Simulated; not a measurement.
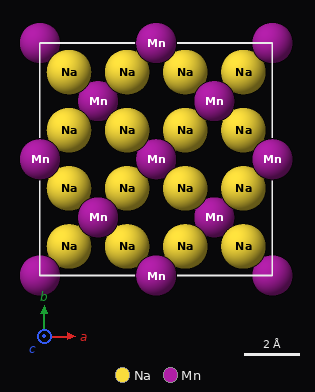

This is the input geometry for a relaxation of solid Na2Mn (built on the cubic Laves (C15)_227 type). Style: spheres-only. Shown: the conventional cell (4 times the calculation's cell), along the c axis. Lengths and directions refer to the drawn axes.

Case: cubic Laves (C15) type (Fd-3m, No. 227).

Computed with DFT PBE, scalar-relativistic, plane waves, PAW.

Input
```yaml
crystal:
  lattice:
    - [0.0, 4.2362418186, 4.2362418186]
    - [4.2362418186, 0.0, 4.2362418186]
    - [4.2362418186, 4.2362418186, 0.0]
  atoms:
    - { symbol: Na, position: [0.125, 0.125, 0.125] }
    - { symbol: Na, position: [0.625, 0.125, 0.125] }
    - { symbol: Na, position: [0.125, 0.125, 0.625] }
    - { symbol: Na, position: [0.125, 0.625, 0.125] }
    - { symbol: Mn, position: [0.5, 0.5, 0.5], spin: 4.85 }
    - { symbol: Mn, position: [0.75, 0.75, 0.75], spin: 4.85 }
basis:
  ecutwfc: 420
kpoints:
  mp_grid: { grid: [8, 8, 8] }
hamiltonian:
  xc: pbe
scf:
  occupations: { method: gaussian, width: 0.1 }
output:
  forces: true
  stress: true
  eigenvalues: true
  populations: true
magnetization:
  spin_polarized: true
relax:
  adjacent_minimum: "off"
  f_tol: 0.01
  max_steps: 80
  cell: { stress_tol: 0.05 }
```

Launched with:
```bash
dft run input.yaml --threads 1 --pin off --max-ram 2560MiB --backend cpu --events-out ev --progress --plain --runs-dir out
```

### Predict the outcome.

The energy falls by 8.3 meV per cell of the calculation in 2 accepted moves (3 points after the start). All forces vanish by symmetry, so only the cell relaxes. Pressure: 0.51 GPa at the start and 0.02 GPa at the end. At 1 point the geometry stayed and the basis and grid were re-selected for the new cell (energy shift of 0.5 meV per cell of the calculation at most each time). No atom moves by more than 0.005 Å relative to the cell. The volume changes by +3.4 %, with a = b = c 8.472 → 8.568 Å (+1.1 %). Among the contacts that change: Na1–Mn5 3.513 → 3.552 Å, Na1–Na2 2.995 → 3.029 Å. The space group stays Fd-3m (No. 227). Cost: 95 s on 1 thread of Arm Neoverse V2 (shared host), peak memory 0.63 GiB.

The structure at the end:

```xyz
6
Lattice="0.0000 4.2840 4.2840 4.2840 0.0000 4.2840 4.2840 4.2840 0.0000" Properties=species:S:1:pos:R:3 pbc="T T T"
Na    1.0710    1.0710    1.0710
Na    1.0710    3.2130    3.2130
Na    3.2130    3.2130    1.0710
Na    3.2130    1.0710    3.2130
Mn    4.2840    4.2840    4.2840
Mn    6.4261    6.4261    6.4261
```

The end point in the same view:

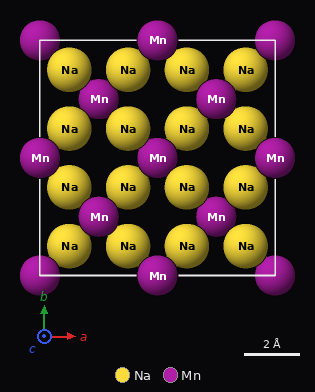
